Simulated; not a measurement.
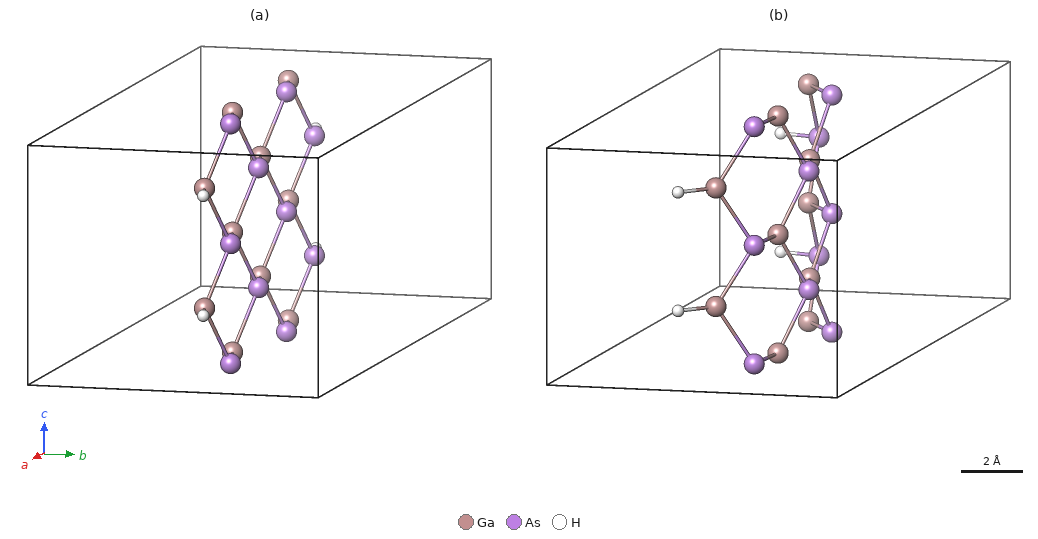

The structure of a wire of composition Ga₂As₂H before (left) and after (right) a relaxation, at one scale.

The picture is a ball-and-stick view of the 2 repeat of the cell, with the vacuum cut short, seen slightly off an axis.

Case: zigzag ribbon, 4 formula units a period, edges capped with H, edge spins opposed.

Computed with an electronic-structure code, DFT PBE, scalar-relativistic, plane waves, PAW. Set-up: plane-wave cutoff 420 eV; k-point mesh 1 × 1 × 13; occupations gaussian; smearing width 0.05 eV; collinear spin; cell relaxed at fixed a, b, alpha, beta, gamma; force threshold 0.02 eV/Å; at most 45 steps.

> Describe what moved and what it gained.

The run was cut off at its time limit before the relaxation converged, so the last structure is only a point on the way. Over 12 accepted moves (13 points after the start) the energy falls by 0.558 eV per cell of the calculation. Largest force component: 0.61 eV/Å at the start, 0.11 eV/Å at the end. The line search rejected the trial step at point 6 of the run. The largest moves relative to the centre of the atoms, 1.88 Å, are those of H atoms. By element the largest moves are H 1.88 Å, As 1.09 Å, Ga 1.05 Å. Along the periodic axis the drawn cell goes c 8.088 → 8.000 Å (−1.1 %). Some distances before and after: As–Ga 2.405 → 2.437 Å, As–H 1.520 → 1.525 Å. Among the angles between lasting bonds that change: Ga–As–H 114.4° → 100.7°, As–Ga–H 114.4° → 121.7°, Ga–As–Ga 114.4° → 109.3°. The program noted that the starting moments weren't kept. Cost: 29 min on 4 threads of Intel(R) Xeon(R) Processor @ 2.50GHz (Skylake/Cascade Lake), on a shared host, peak memory 2.2 GiB.
